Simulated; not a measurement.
BrH2NSi

```xyz
5

N    -0.6243   -1.0847    0.0773
Si    0.1624    0.2905   -0.0225
Br   -0.8537    2.0396   -0.8530
H    -0.2247   -1.9380    0.4491
H     1.5403    0.6926    0.3490
```

These are results of an electronic-structure code, RKS PBE0/def2-mTZVP, not measurements.

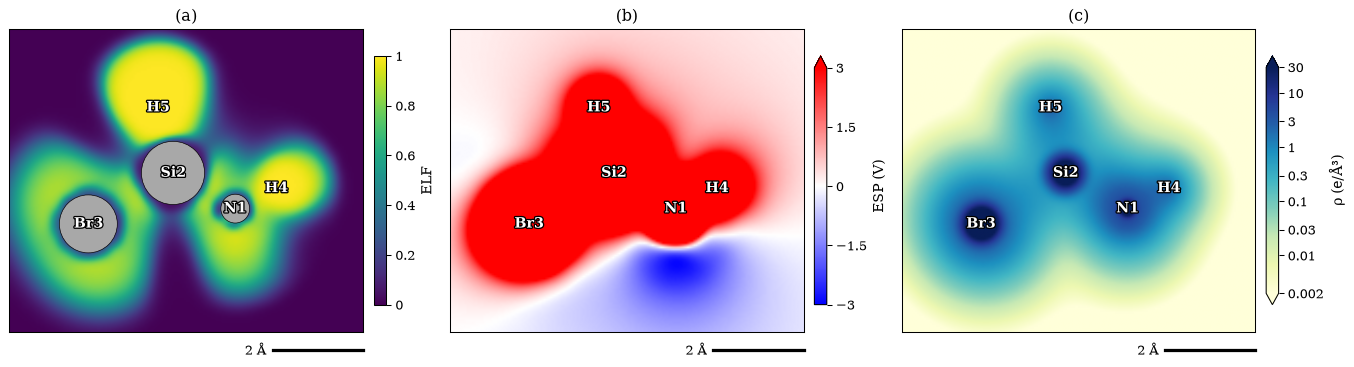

Figure 1. (a) electron localisation function; (b) molecular electrostatic potential; (c) total electron density on the molecular plane. Grey discs cover the atomic cores in the ELF map.

What does the map show?

Answer.
- Atoms in the plane: N, Si, Br and H.
- Si–N (1.59 Å): the density is about 1.4 e/Å³ at the midpoint; the ELF peaks at about 0.85 between the atoms, as expected for a shared but strongly polarised pair.
- Si–Br (2.19 Å): ρ at the midpoint is about 0.8 e/Å³; the ELF peaks at about 0.85 between the atoms, as expected for a shared but strongly polarised pair.
- N–H (1.01 Å): ρ is about 2.8 e/Å³ halfway; the ELF climbs to about 1 towards the hydrogen, as it does in any bond to H (an ordinary covalent bond to hydrogen).
- Si–H (1.48 Å): ρ is about 0.81 e/Å³ halfway; the ELF climbs to about 1 towards the hydrogen.
- The ELF also peaks beside Br3 and N1, away from the bonds: lone-pair regions.
- In this plane, outside the dense part of the molecule, the potential is most negative (−2.9 V) near N1.

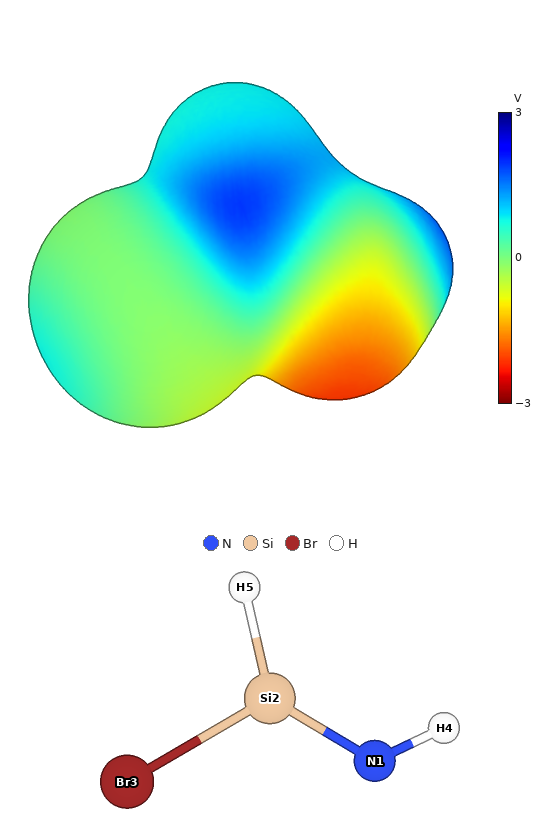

Figure 2. The molecular electrostatic potential painted on the density surface at 0.002 e/bohr³, seen at a tilt; red is negative and blue positive. The bare structure is drawn below in the same view.

Where is the surface potential most negative and most positive?

Answer. The most negative region (about −2.1 V) lies over N1, the most positive (about +1.9 V) over Si2. Br3 shows a σ-hole: about +0.8 V at the tip opposite its bond, against about −0.2 V on its flanks. N1 is a likely acceptor of a hydrogen bond.

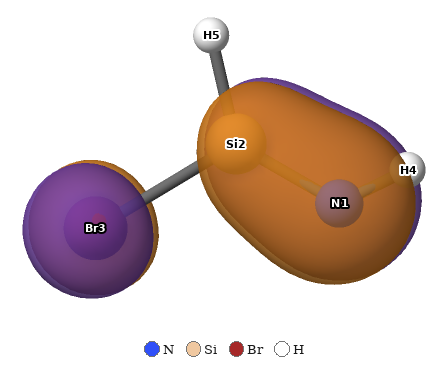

Figure 3. The HOMO at ±0.1 Å⁻³ᐟ² (orange and purple are the two phases), seen across its widest extent.

What is the character of this orbital?

Answer. By Hirshfeld shares it lies mainly on N1 (about 55 %), Si2 (about 25 %) and Br3 (about 15 %); it changes sign across the molecular plane (π type); π-bonding across N1–Si2; π-antibonding (a node) across Si2–Br3. Its energy is −7.83 eV.

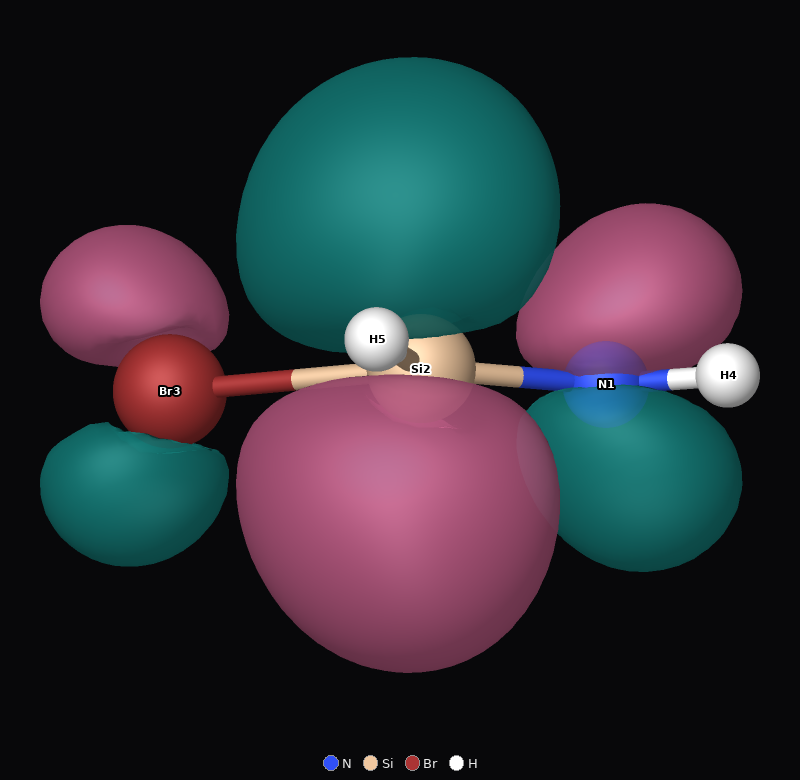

Figure 4. The LUMO at ±0.1 Å⁻³ᐟ² (teal and pink are the two phases), seen from one side.

Describe this orbital and give its energy.

Answer. Its weight (Hirshfeld) is mainly on Si2 (about 60 %), N1 (about 25 %) and Br3 (about 10 %); it changes sign across the molecular plane (π type); π-antibonding (a node) across N1–Si2. Its energy is −1.59 eV.

Run time: the PBE0/def2-mTZVP relaxation behind this (5 atoms in its input) took 23 s on one thread of Arm Neoverse V1, with a peak memory of 0.16 GiB. Command: `dft run input.yaml --threads 1 --pin off --max-ram 2048MiB --backend cpu --events-out ev --progress --plain --runs-dir out`. The host was shared, and the program was a development build.
